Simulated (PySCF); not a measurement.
# NMR shielding calculation, with input and output: C5H9GeN3

- system: C5H9GeN3, SMILES [GeH3][n]1ncc(C2CC2)n1
- method: GIAO PBE0/pcSseg-1 NMR shielding, non-relativistic, IEF-PCM cyclohexane (PySCF 2.14.0)

The geometry comes from this level: GFN2-xTB. Figures and captions count atoms from 1; the log counts them from 0 in places.

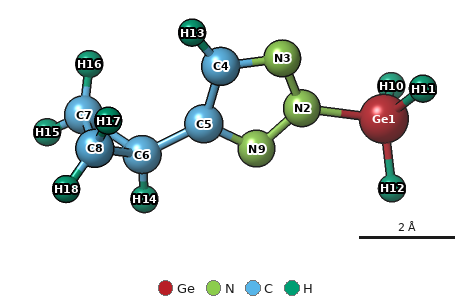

**Figure 1.** The structure as given in the input (ball-and-stick view, seen at a tilt; atoms are numbered from 1 in the order of the input). Sticks mark near contacts.

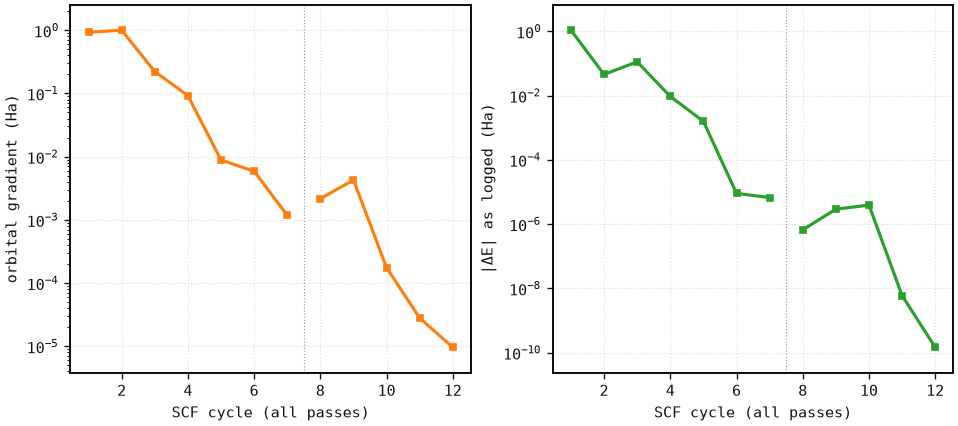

**Figure 2.** Convergence of the self-consistent field: orbital gradient and size of the energy change against the SCF cycle. The dotted line marks the change from a coarse to the final integration grid. The first 7 cycles use a coarse grid, the final grid takes over at cycle 8, and the field converges after 12 cycles in all.

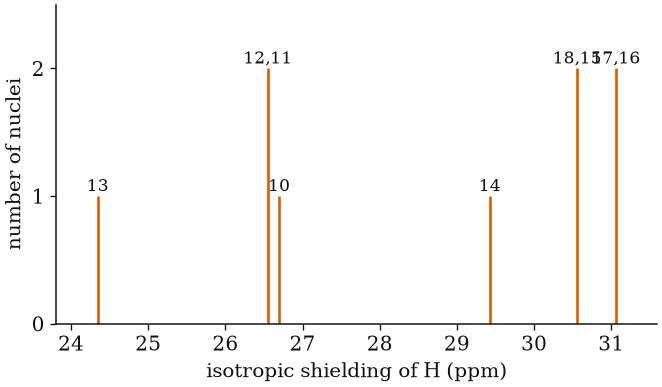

**Figure 3.** Isotropic shieldings of the hydrogen nuclei in this fixed geometry, labelled by atom number; shielding grows to the right, so chemical shift grows to the left. The least shielded is H13 (24.3 ppm), the most shielded H16 (31.1 ppm).

The input that produced these results follows, with the program's output.

### Input
```
{"job": {"kind": "nmr", "xc": "PBE0", "basis": "pcSseg-1", "solvent": "cyclohexane", "pop": false}, "charge": 0, "multiplicity": 1}
Ge     3.597072    -0.198273     0.730269
N      1.905903    -0.049237     0.043032
N      1.647978    -0.047243    -1.248846
C      0.331767     0.002257    -1.341715
C     -0.200229     0.028724    -0.039144
C     -1.591394     0.090581     0.409929
C     -2.659356    -0.626347    -0.373247
C     -2.600762     0.864615    -0.395985
N      0.826407    -0.006804     0.802552
H      3.924048    -1.653115     0.829224
H      4.474242     0.497346    -0.248905
H      3.519121     0.445318     2.067950
H     -0.162407     0.021451    -2.291430
H     -1.683194     0.110055     1.488212
H     -3.453801    -1.104980     0.178517
H     -2.357617    -1.164692    -1.258955
H     -2.258929     1.350173    -1.297469
H     -3.354772     1.420679     0.139634
```

The first line tells a small driver script what to run in PySCF; the rest is the geometry in Å.

Run as:
```bash
OMP_NUM_THREADS=1 python <driver script> task.json out
```

### Log
```
coarse grid: 70928 points
cycle   1  E = -2436.1306487502  dE =  1.084e+00  |g| = 9.272e-01  |ddm| = 4.193e+00
cycle   2  E = -2436.0852369077  dE =  4.541e-02  |g| = 1.001e+00  |ddm| = 1.114e+00
cycle   3  E = -2436.1980446049  dE = -1.128e-01  |g| = 2.220e-01  |ddm| = 7.328e-01
cycle   4  E = -2436.2074076251  dE = -9.363e-03  |g| = 9.226e-02  |ddm| = 2.275e-01
cycle   5  E = -2436.2089834295  dE = -1.576e-03  |g| = 8.862e-03  |ddm| = 6.541e-02
cycle   6  E = -2436.2089924367  dE = -9.007e-06  |g| = 5.868e-03  |ddm| = 9.943e-03
cycle   7  E = -2436.2089991154  dE = -6.679e-06  |g| = 1.181e-03  |ddm| = 4.815e-03
final grid: 150408 points
cycle   8  E = -2436.2089804964  dE =  6.615e-07  |g| = 2.159e-03  |ddm| = 2.969e-03
cycle   9  E = -2436.2089775943  dE =  2.902e-06  |g| = 4.275e-03  |ddm| = 4.940e-03
cycle  10  E = -2436.2089814794  dE = -3.885e-06  |g| = 1.748e-04  |ddm| = 3.311e-03
cycle  11  E = -2436.2089814854  dE = -5.945e-09  |g| = 2.801e-05  |ddm| = 1.439e-04
cycle  12  E = -2436.2089814855  dE = -1.455e-10  |g| = 9.634e-06  |ddm| = 2.543e-05
converged SCF energy = -2436.2089814855

GIAO shielding tensors (ppm)
atom      isotropic    diamagn.    paramagn.     s11        s22        s33       span
  0 Ge    1473.126    2755.220   -1282.094   1380.716   1426.952   1611.709    230.992
  1 N        1.228     334.638    -333.410   -105.097     16.677     92.104    197.201
  2 N     -111.097     326.627    -437.724   -342.324   -162.781    171.815    514.140
  3 C       51.766     252.673    -200.907    -34.989     54.282    136.005    170.994
  4 C       26.148     250.590    -224.442    -37.209      1.289    114.364    151.573
  5 C      176.145     243.356     -67.211    140.856    162.988    224.592     83.735
  6 C      174.214     254.519     -80.305    139.651    174.183    208.809     69.158
  7 C      174.277     254.682     -80.406    139.809    174.147    208.874     69.065
  8 N      -99.813     326.676    -426.489   -302.616   -154.194    157.371    459.987
  9 H       26.696      28.282      -1.586     20.366     21.901     37.821     17.454
 10 H       26.570      28.129      -1.559     19.247     22.594     37.868     18.621
 11 H       26.528      28.537      -2.009     19.060     22.989     37.534     18.474
 12 H       24.346      32.763      -8.417     21.156     22.925     28.958      7.801
 13 H       29.426      31.097      -1.671     21.285     28.171     38.823     17.538
 14 H       30.560      29.919       0.640     24.702     26.264     40.713     16.011
 15 H       31.062      31.784      -0.722     25.093     29.152     38.942     13.850
 16 H       31.056      31.804      -0.748     25.054     29.152     38.964     13.911
 17 H       30.557      29.901       0.655     24.690     26.272     40.708     16.018
```

### Results in brief

```json
{"quantity": "outcome", "value": "converged"}
{"quantity": "total energy", "value": "−2436.208981 hartree"}
{"quantity": "HOMO", "value": "−7.03 eV"}
{"quantity": "LUMO", "value": "−0.08 eV"}
{"quantity": "dipole moment", "value": "0.40 D"}
{"quantity": "isotropic shielding, Ge", "value": "1473.1 ppm"}
{"quantity": "isotropic shielding, N", "value": "−111.1 to 1.2 ppm"}
{"quantity": "isotropic shielding, C", "value": "26.1 to 176.1 ppm"}
{"quantity": "isotropic shielding, H", "value": "24.3 to 31.1 ppm"}
{"quantity": "hardware", "value": "1 CPU thread, shared host"}
{"quantity": "wall time", "value": "34 s"}
{"quantity": "peak memory", "value": "1.2 GiB"}
```

Spin–orbit coupling is left out, which matters for the heavy atoms.

Hardware: one thread of Arm Neoverse V2. The machine was shared with other jobs.
